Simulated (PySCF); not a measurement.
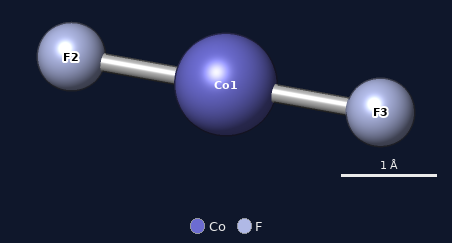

The input geometry (ball-and-stick view, seen at an oblique angle; atoms are numbered from 1 in the order of the input). Sticks mark near contacts. Bond lengths as drawn: Co–F 1.72 Å.

## Frequency calculation, with input and output: CoF2

CoF2, multiplicity 2, computed with UKS-based PBE0, Co def2-TZVP, F def2-TZVP; non-relativistic Hamiltonian; density fitting (PySCF 2.14.0).

**The program's output**
```
init E= -1582.16207968913
  alpha nocc = 23  HOMO = -0.357192115237649  LUMO = -0.117110804891542
  beta  nocc = 22  HOMO = -0.344102005702356  LUMO = -0.117114600074754
  HOMO = -0.344102005702  LUMO = -0.117114600075  gap/eV = 6.17664
cycle= 1 E= -1582.16207968915  delta_E= -1.89e-11  |g|= 9.18e-06  |ddm|= 8.77e-06
  alpha nocc = 23  HOMO = -0.357192030388879  LUMO = -0.117111452744941
  beta  nocc = 22  HOMO = -0.34410289003225  LUMO = -0.117115274310232
  HOMO = -0.344102890032  LUMO = -0.11711527431  gap/eV = 6.17665
Extra cycle  E= -1582.1620796891  delta_E= 5.02e-11  |g|= 1.81e-05  |ddm|= 1.23e-05
converged SCF energy = -1582.1620796891  <S^2> = 1.7548846  2S+1 = 2.8318789
```

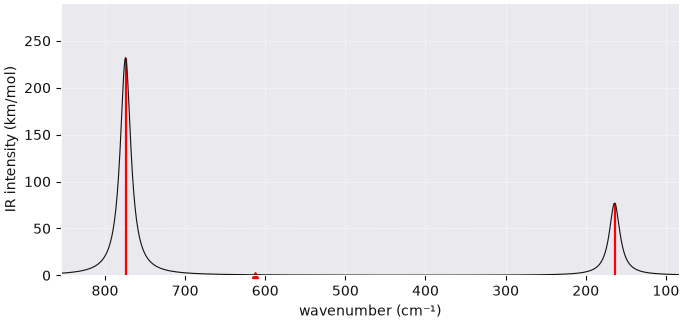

Harmonic infrared spectrum, unscaled: sticks (degenerate modes added up, dark ones marked on the axis) with a Lorentzian envelope of 16 cm⁻¹ full width, scaled to the tallest stick. 4 modes from 164 to 774 cm⁻¹, none imaginary. The strongest line is at 774 cm⁻¹ (232 km/mol). All modes, in cm⁻¹ (km/mol): 164 (38), 164 (39), 613 (0.0), 774 (232).

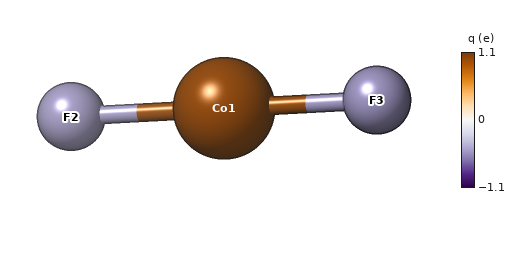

Mulliken charges, as the colour of each atom (ball-and-stick view, seen at a tilt; atoms are numbered from 1 in the order of the input). By element: Co +1.00 and F −0.50 e.

This output came from the following input.

**Input file**
```python
from pyscf import gto, scf, dft
mol = gto.M(atom='''
Co     0.000000     0.000000     0.000000
F     -0.000000     0.000000     1.719797
F      0.000000    -0.000000    -1.719797''',
    basis={'Co': 'def2-TZVP', 'F': 'def2-TZVP'},
    charge=0, spin=1)
mf = dft.UKS(mol, xc='PBE0')
mf.grids.atom_grid = (75, 302)
aux = {'Co': 'def2-universal-JKFIT', 'F': 'def2-universal-JKFIT'}
mf = mf.density_fit(auxbasis=aux)
mf.conv_tol = 1e-09
mf.diis_space = 10
mf.max_cycle = 60
mf.verbose = 4
mf.kernel()
```

The script is an equivalent of the set-up of the self-consistent field. The run itself was carried out by a driver, which started from the orbitals of the step before it where there was one and computed the further properties.

Launch command:
```bash
OMP_NUM_THREADS=4 python axn.py task.json out
```

**Summary**

```json
{"quantity": "outcome", "value": "converged"}
{"quantity": "total energy", "value": "−1582.162080 hartree"}
{"quantity": "⟨S²⟩", "value": "1.755"}
{"quantity": "zero-point energy", "value": "0.003908 hartree"}
{"quantity": "dipole moment", "value": "0.00 D"}
{"quantity": "wavenumbers, lowest and highest", "value": "164 and 774 cm⁻¹"}
{"quantity": "hardware", "value": "4 threads of Arm Neoverse V1, 24 GiB of memory available, shared host"}
{"quantity": "wall time", "value": "22 s (CPU time 69 s)"}
{"quantity": "peak memory", "value": "1.1 GiB"}
```

**Remarks**

Checks after the run noted: the SCF density has lower symmetry than the nuclear frame; spin contamination. ⟨S²⟩ is 1.75 against 0.75 for a pure state: the solution is spin-contaminated.
